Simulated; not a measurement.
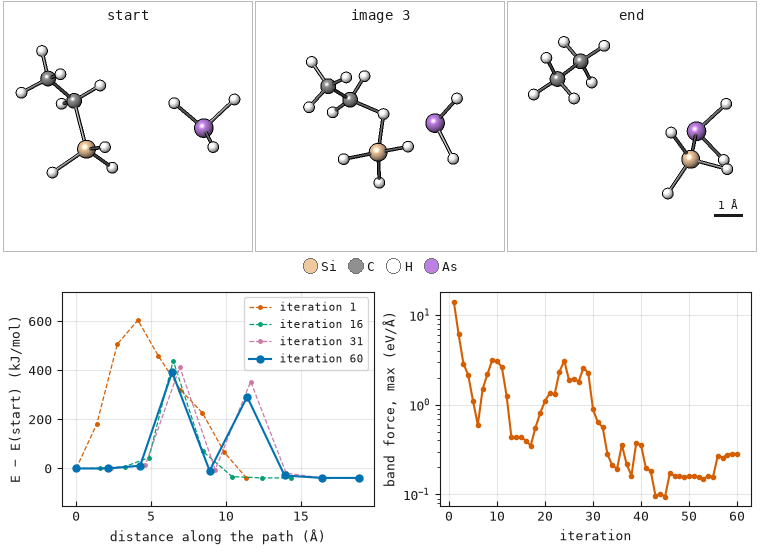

A nudged-elastic-band calculation for C2H11AsSi, made up of C$_{2}$H$_{8}$Si and AsH3. Images are numbered from 0 (start) to 8 (end). The plot follows the band through its iterations. The picture is a ball-and-stick view, seen at a tilt.

All numbers below come from RHF/def2-SVP. Set-up: 7 movable images; climbing image; force threshold 0.05 eV/Å; iteration limit 60; starting path through a guess of the saddle point.

Did the band converge, and can the barrier be trusted?

Answer. The result isn't final. The band hadn't converged when the run stopped after 60 iterations. The largest component of the band force went from 14 to 0.28 eV/Å. The barrier read from it is provisional: over the last two iterations the highest image moved from 395.4 kJ/mol to 392.6 kJ/mol. The first iteration put the highest image at 604.5 kJ/mol. Forward barrier 392.6 kJ/mol, backward barrier 431.2 kJ/mol, with image 3 at the top; the reaction energy is −38.6 kJ/mol. The profile has 2 maxima (images 3, 5) with a dip at image 4 (−9.4 kJ/mol), which on an unconverged band is provisional.

Limits of the set-up: the start holds two separate molecules, 3.3 Å apart at their closest, whose relative position is a soft coordinate and is computed without a dispersion correction; Hartree-Fock leaves out electron correlation.

Time and hardware: the run behind this (15 atoms in its input) lasted 14 min of wall time on 2 threads of Intel Xeon Platinum 8488C (Sapphire Rapids), with a peak memory of 0.37 GiB. Launch command: `dft run input.yaml --threads 2 --pin off --max-ram 3072MiB --backend cpu --events-out ev --progress --plain --runs-dir out`. The host was shared with other jobs. The program was a development build.
